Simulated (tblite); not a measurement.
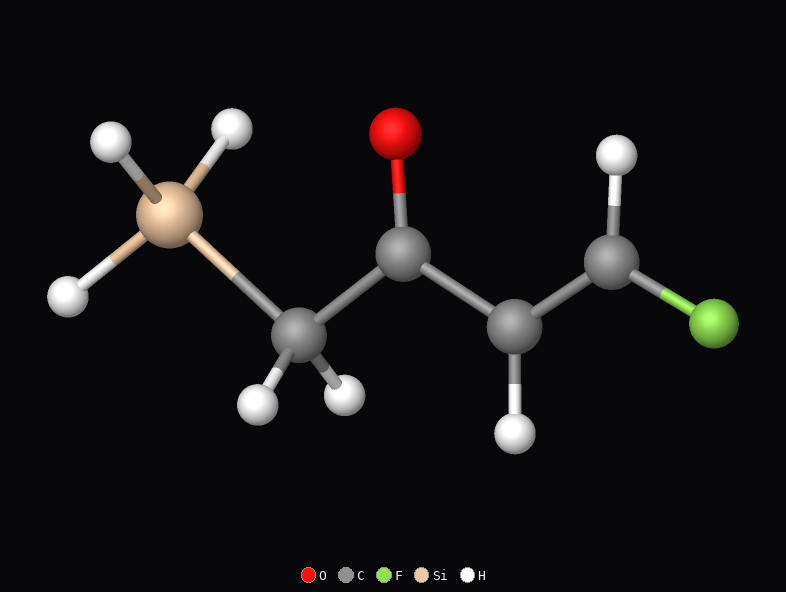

Figure made from data computed with tblite.

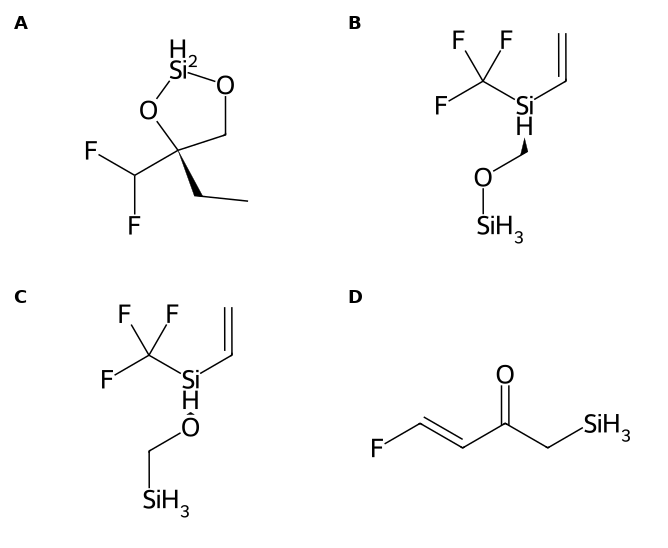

> Which structural formula matches the 3D model?

D, `O=C(/C=C/F)C[SiH3]`.

Cost: 4 timed runs behind this (inputs of 14 to 20 atoms) took 1.2 to 4.6 s of wall time each, on one thread of Intel Xeon at 2.5 GHz. The hosts were shared with other jobs.
